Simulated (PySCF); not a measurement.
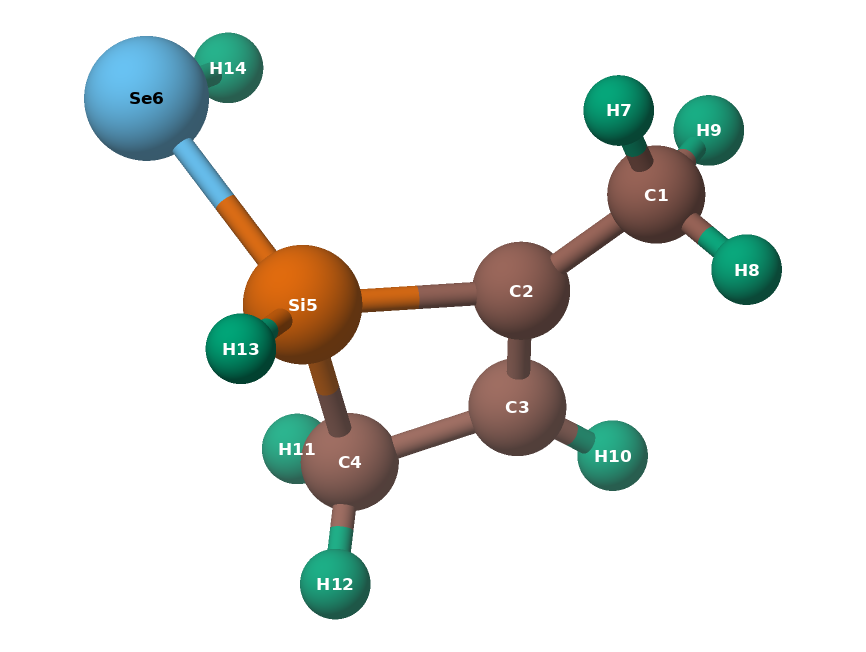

Computed geometry: GFN2-xTB optimisation. No frequency run is at hand to confirm it as a minimum. Method: B3LYP/pcJ-1 (pcSseg-1 on Se) indirect spin-spin coupling, non-relativistic, gas phase (PySCF 2.14.0). Isotopes: 13C, 1H, 29Si.

Give the spin–spin coupling constants of these pairs, with the number of bonds between them: C2/Si5, C4/Si5, C1/Si5, C3/Si5, Si5/H14, Si5/H11, Si5/H7, Si5/H8, Si5/H9.

```json
{"pair": "C2, Si5", "bonds apart": "1", "J (Hz)": "−50.9"}
{"pair": "C4, Si5", "bonds apart": "1", "J (Hz)": "−41.8"}
{"pair": "C1, Si5", "bonds apart": "2", "J (Hz)": "−4.3"}
{"pair": "C3, Si5", "bonds apart": "2", "J (Hz)": "3.2"}
{"pair": "Si5, H14", "bonds apart": "2", "J (Hz)": "4.4"}
{"pair": "Si5, H11", "bonds apart": "2", "J (Hz)": "7.0"}
{"pair": "Si5, H7", "bonds apart": "3", "J (Hz)": "−11.7"}
{"pair": "Si5, H8", "bonds apart": "3", "J (Hz)": "−7.6"}
{"pair": "Si5, H9", "bonds apart": "3", "J (Hz)": "−6.7"}
```

The geometry is semi-empirical. Around Se, Si such bond lengths and angles can be off by a tenth of an ångström or more and by several degrees, and values that hang on the shape move with them.

The PySCF run behind this (14 atoms in its input) took 2.1 min (wall time) on one thread of Arm Neoverse N1, with a peak memory of 1 GiB. The host was shared with other jobs.
